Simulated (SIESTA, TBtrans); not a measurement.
# 13 atomic layers of ZnSe(001), Se-terminated, between Ag(100) leads (relaxed at zero bias, lead layers held): electron transport, part 3 of 3

Aim: how much does the transmission of 13 atomic layers of ZnSe(001), Se-terminated, between Ag(100) leads (relaxed at zero bias, lead layers held) hang on the level of theory, and what does each level cost? The current runs along the third cell vector; the first and last atoms are layers of the leads.

SIESTA 5.4.2 and TBtrans 5.4.2; PBE, numerical atomic orbitals (DZP), PseudoDojo norm-conserving files converted to PSML; other levels are named step by step (the session's first sound run).

So far, transmission at the Fermi level: step 5 (transmission at zero bias, case PBE, DZP, periodic) 0.00105. Also open channels of the lead: step 5 1.84.

## 6. The junction at zero bias, case basis SZP

This step: PBE, numerical atomic orbitals (SZP), PseudoDojo norm-conserving files converted to PSML; periodic run of the junction (SIESTA 5.4.2).

Changed here: basis SZP. A smaller basis is cheaper as a rule and a larger one more complete; the conductance shows what that is worth. The electrode was run again at this level first.

File DEV.fdf:

```
SystemLabel DEV
NumberOfAtoms 39
NumberOfSpecies 3
%block ChemicalSpeciesLabel
  1 47 Ag
  2 34 Se
  3 30 Zn
%endblock ChemicalSpeciesLabel
LatticeConstant 1.0 Ang
%block LatticeVectors
  4.150000 0.000000 0.000000
  0.000000 4.150000 0.000000
  0.000000 0.000000 45.319849
%endblock LatticeVectors
AtomicCoordinatesFormat Ang
%block AtomicCoordinatesAndAtomicSpecies
  0.000000 0.000000 1.037500 1
  2.075000 2.075000 1.037500 1
  2.075000 0.000000 3.112500 1
  0.000000 2.075000 3.112500 1
  0.000000 0.000000 5.187500 1
  2.075000 2.075000 5.187500 1
  2.075000 0.000000 7.262500 1
  0.000000 2.075000 7.262500 1
  -0.000000 -0.000000 9.313822 1
  2.075000 2.075000 9.316378 1
  2.075000 -0.000000 11.303772 1
  -0.000000 2.075000 11.428231 1
  0.000000 -0.000000 13.242322 2
  2.075000 -0.000000 14.652298 3
  2.075000 2.075000 16.018508 2
  0.000000 2.075000 17.407740 3
  0.000000 0.000000 18.809927 2
  2.075000 -0.000000 20.216734 3
  2.075000 2.075000 21.621403 2
  -0.000000 2.075000 23.028159 3
  -0.000000 0.000000 24.433626 2
  2.075000 0.000000 25.835554 3
  2.075000 2.075000 27.227217 2
  0.000000 2.075000 28.593075 3
  0.000000 -0.000000 29.995928 2
  2.075000 0.000000 31.817236 1
  0.000000 2.075000 31.941806 1
  -0.000000 -0.000000 33.933671 1
  2.075000 2.075000 33.931805 1
  2.075000 0.000000 35.990396 1
  0.000000 2.075000 35.992494 1
  0.000000 0.000000 38.057349 1
  2.075000 2.075000 38.057349 1
  2.075000 0.000000 40.132349 1
  0.000000 2.075000 40.132349 1
  0.000000 0.000000 42.207349 1
  2.075000 2.075000 42.207349 1
  2.075000 0.000000 44.282349 1
  0.000000 2.075000 44.282349 1
%endblock AtomicCoordinatesAndAtomicSpecies
XC.Functional GGA
XC.Authors PBE
PAO.BasisSize SZP
PAO.EnergyShift 0.01 Ry
PAO.SplitNorm 0.15
Mesh.Cutoff 300 Ry
ElectronicTemperature 300 K
Spin non-polarized
MaxSCFIterations 200
SCF.MustConverge true
SCF.DM.Tolerance 0.0001
SCF.H.Tolerance 0.001 eV
SCF.Mixer.Method Pulay
SCF.Mixer.Weight 0.05
SCF.Mixer.History 10
WriteMullikenPop 1
%block kgrid.MonkhorstPack
  6 0 0 0.0
  0 6 0 0.0
  0 0 2 0.0
%endblock kgrid.MonkhorstPack
%block TS.Elecs
  Left
  Right
%endblock TS.Elecs
%block TS.Elec.Left
  HS ELEC.TSHS
  DM-init bulk
  chemical-potential Left
  semi-inf-direction -A3
  electrode-position 1
  bulk true
  Eta 0.0001 eV
  Out-of-core true
  tbt.Out-of-core false
%endblock TS.Elec.Left
%block TS.Elec.Right
  HS ELEC.TSHS
  DM-init bulk
  chemical-potential Right
  semi-inf-direction +A3
  electrode-position end -1
  bulk true
  Eta 0.0001 eV
  Out-of-core true
  tbt.Out-of-core false
%endblock TS.Elec.Right
%block TS.ChemPots
  Left
  Right
%endblock TS.ChemPots
%block TS.ChemPot.Left
  mu V/2
  contour.eq
    begin
      C-Left
      T-Left
    end
%endblock TS.ChemPot.Left
%block TS.Contour.C-Left
  part circle
  from -150.0 eV + V/2 to -10 kT + V/2
  points 40
  method g-legendre
%endblock TS.Contour.C-Left
%block TS.Contour.T-Left
  part tail
  from prev to inf
  points 10
  method g-fermi
%endblock TS.Contour.T-Left
%block TS.ChemPot.Right
  mu -V/2
  contour.eq
    begin
      C-Right
      T-Right
    end
%endblock TS.ChemPot.Right
%block TS.Contour.C-Right
  part circle
  from -150.0 eV - V/2 to -10 kT - V/2
  points 40
  method g-legendre
%endblock TS.Contour.C-Right
%block TS.Contour.T-Right
  part tail
  from prev to inf
  points 10
  method g-fermi
%endblock TS.Contour.T-Right
TS.Elecs.Neglect.Principal true
TS.Contours.Eq.Pole 2.5 eV
%block TS.Contours.nEq
  neq
%endblock TS.Contours.nEq
%block TS.Contour.nEq.neq
  part line
  from -|V|/2 - 5 kT to |V|/2 + 5 kT
  delta 0.02 eV
  method mid-rule
%endblock TS.Contour.nEq.neq
Diag.ParallelOverK true
SaveElectrostaticPotential true
DM.UseSaveDM true
SolutionMethod diagon
TS.HS.Save true
```

Command:

```console
$ OMP_NUM_THREADS=1 mpirun -n 4 siesta DEV.fdf > szp.scf0.out
```

Log:

```text
[...]
initatomlists: Number of atoms, orbitals, and projectors:     39   514   702
siesta: k-grid: Number of k-points = 46
Attempting to read DM from file... Failed...
InitMesh: MESH = 48 x 48 x 480 = 1105920
[...]
iscf     Eharris(eV)        E_KS(eV)     FreeEng(eV)     dDmax    Ef(eV) dHmax(eV)
[...]
scf:   25  -166840.543457  -166840.543457  -166840.561298  0.000058 -2.166260  0.001093
   scf:   26  -166840.543455  -166840.543456  -166840.561298  0.000053 -2.166343  0.001080
   scf:   27  -166840.543456  -166840.543456  -166840.561298  0.000010 -2.166402  0.001021
   scf:   28  -166840.543455  -166840.543456  -166840.561298  0.000007 -2.166489  0.000522
[...]
SCF Convergence by DM+H criterion
max |DM_out - DM_in|         :     0.0000068233
max |H_out - H_in|      (eV) :     0.0005224102
SCF cycle converged after 28 iterations
siesta:         Total = -166840.543456
siesta:         Fermi =      -2.166489
Job completed
```

It took 5.1 min on 4 MPI ranks of Intel Xeon Platinum 8259CL at 2.50GHz (Skylake/Cascade Lake), shared host; peak memory 1.3 GiB.

Numbers from this step:

```yaml
free_energy: -166840.5613 eV
fermi_energy: -2.166 eV
orbitals: 514
lead_step: -0.01451 eV
```

Counted from each run's Fermi level, the end layer's on-site energies lie 0.015 eV from those of the bulk electrode, a small step on average.

## 7. T(E) at 0 V, case basis SZP

This step: PBE, numerical atomic orbitals (SZP), PseudoDojo norm-conserving files converted to PSML; Hamiltonian of the periodic cell between leads' self-energies (TBtrans 5.4.2).

File TBT.fdf:

```
TS.Voltage 0 eV
TBT.HS DEV.TSHS
%block TBT.k
  12 0 0 0.0
  0 12 0 0.0
  0 0 1 0.0
%endblock TBT.k
%block TBT.Contour.line
  from -1.02 eV to 1.02 eV
  delta 0.04 eV
  method mid-rule
%endblock TBT.Contour.line
TBT.T.Bulk true
TBT.DOS.Gf true
TBT.T.Eig 0
TBT.Elecs.Eta 0.0001 eV
%include DEV.fdf
```

Command:

```console
$ OMP_NUM_THREADS=1 mpirun -n 4 tbtrans TBT.fdf > szp.tbt0.out
```

Log:

```text
[set-up: chosen lines alone; mixer, timer, moment and ruler lines and repeats of a warning are left out throughout]
                           *  WELCOME TO TBtrans  *
reinit: Reading from file TBT.fdf
reinit: System Label: DEV
tbt: Number of transport k-points = 74
tbt: Electronic temperature (reference)             =  300.0000 K
tbt: No applied bias
tbt:           >> Electrodes <<
tbt: >> Left
tbt:   Chemical shift                               =    0.000000 eV
tbt:   Electronic temperature                       =  300.000000 K
[...]
tbt:   Electronic temperature                       =  300.000000 K
tbt:   Electrode self-energy imaginary Eta          =  0.1000E-03 eV
ts:              >> TBtrans contour <<
 Left principal cell is perfect!
 Right principal cell is perfect!
Region (23): [A]-device
  [ 9 -- 31 ]
  [ 1 -- 8 ]
  [ 9 -- 14 ]
  [ 32 -- 39 ]
  [ 25 -- 31 ]
Region (5): [TRI] device region
tbt: [memory] sum of electrode and sparse: 7.624 MB
tbt: Estimated file size of DEV.TBT.nc: 7.452 MB
[...]
Currents (ensure entire Fermi function window):
Left -> Right, V [V] / I [A]:  0.00000     V /  0.00000     A
Left -> Right, V [V] / P [W]:  0.00000     V /  0.00000     W
```

The job ended after 3.1 min (4 MPI ranks; peak memory 0.22 GiB).

This step gave:

* transmission at the Fermi level: 6.11e-5
* conductance: 6.14e-5 G₀
* conductance per area: 2.76e10 S/m²
* thermopower: 7.092 μV/K

One spin. The transmission by energy, zero at the Fermi level:

```
energy (eV)  transmission
     -1.000       0.00239
     -0.920        0.0214
     -0.800        6.1e-4
     -0.600        2.3e-4
     -0.400        1.2e-4
     -0.200        7.9e-5
      0.000        6.1e-5
      0.200        5.4e-5
      0.400        5.4e-5
      0.600        6.0e-5
      0.800        7.7e-5
      1.000        1.1e-4
```

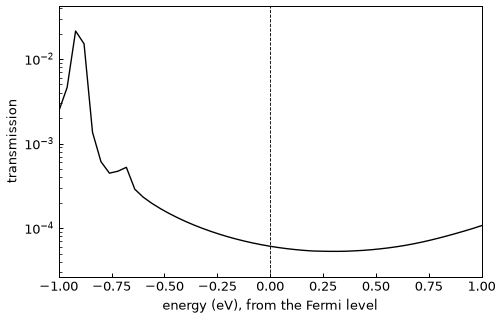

Transmission against energy.

The conductance is 6.1e-5 G0, 0.058 times that of the case PBE, DZP, periodic. The thermopower is positive, since T(E) falls through the Fermi level. By hand: Mott's formula S = −(π²k²T/3e) d ln T/dE has the factor 7.33 µV/K × eV at 300 K; T(−0.05 eV) = 6.44e-5 and T(+0.05 eV) = 5.85e-5 give a slope of -0.955 per eV and S ≈ 7.00 µV/K, against 7.09 from the full integral. Per area that is a resistance of 36.2 Ω µm².

## 8. Levels compared

This step: transmission of one junction over levels of basis, functional and code, with cost (SIESTA post-processed).

The levels are set side by side. They share one geometry, unless a row names other leads, so they differ by the settings that each row names.

Times from shared hosts. Ladder, by row:

```
             level  program  T at E_F, sum over listed spins  conductance (G0)  r.m.s. of T(E) from the first row  core-minutes, all zero-bias steps
PBE, DZP, periodic  TBtrans                         0.001054          0.001065                                  0                              88.18
         basis SZP  TBtrans                          6.11e-5           6.14e-5                           0.009567                              34.41
```

1e-10 stands for smaller values and for energies where a level's lead has no channel. The transmission by energy, zero at the Fermi level:

```
energy (eV)  PBE, DZP, periodic  basis SZP
     -1.000             0.00555    0.00239
     -0.920              0.0275     0.0214
     -0.880             0.00995     0.0151
     -0.760             0.00220     4.5e-4
     -0.640             0.00159     2.9e-4
     -0.520             0.00111     1.7e-4
     -0.400              9.5e-4     1.2e-4
     -0.280              8.9e-4     9.2e-5
     -0.160              9.1e-4     7.4e-5
     -0.040             0.00100     6.4e-5
      0.000             0.00105     6.1e-5
      0.040             0.00112     5.9e-5
      0.160             0.00143     5.5e-5
      0.280             0.00202     5.3e-5
      0.400             0.00317     5.4e-5
      0.520             0.00537     5.7e-5
      0.640             0.00876     6.3e-5
      0.760              0.0126     7.2e-5
      0.880              0.0221     8.7e-5
      1.000              0.0332     1.1e-4
```

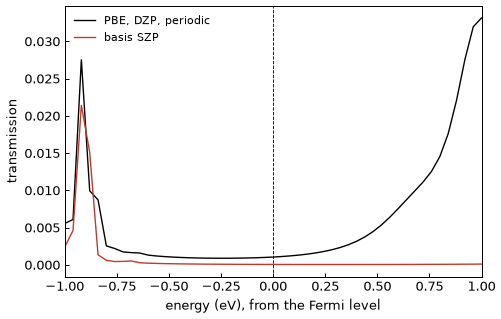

Transmission against energy.

## 9. Summary of results

| Item | Value |
| --- | --- |
| conductance, PBE, DZP, periodic | 0.00106 G₀ |
| conductance, basis SZP | 6.1e-5 G₀ |
| largest force component left on a free atom in the relaxation shown, at its settings | 0.0971 eV/Å |

**Reading.** The conductance is 0.00106 G0 by PBE, DZP, periodic and spans 6.1e-5 (basis SZP) to 0.00106 G0 (PBE, DZP, periodic) over the 2 levels of the ladder counted here; side tests aren't counted. So the choice decides the result. In the case PBE, DZP, periodic the junction passes 0.058 % of what the lead's channels allow, which is tunnelling. Among rungs that give a conductance the cost spans 34 to 88 core-minutes on shared hosts, where costs within about 30 % count as alike and the number of cycles enters too; no other level comes within 10 % of the conductance by PBE, DZP, periodic. The transverse mesh and the energy step were not refined, so the conductance is not shown to be converged. The barrier is strained to the lead's lattice, with one termination and registry; semilocal functionals give it too small a gap. Of the session's 8 records, 1 is not shown: repeated electrode runs and relaxations, cycles of the same form as earlier ones, some side tests of settings, or summaries that rest on unsound runs.

[Logs are printed without paths, hosts, clocks, repeated set-up lines and the standing remarks that a program may print on its own settings, such as how far it seeks lower states.]

[Hosts, paths, dates, database ids (printed as entryN), source tags and the programs' standing remarks are cut or masked in the printed files.]

[The hand estimate by Mott's formula is printed only where it lies within 25 % of the full integral.]
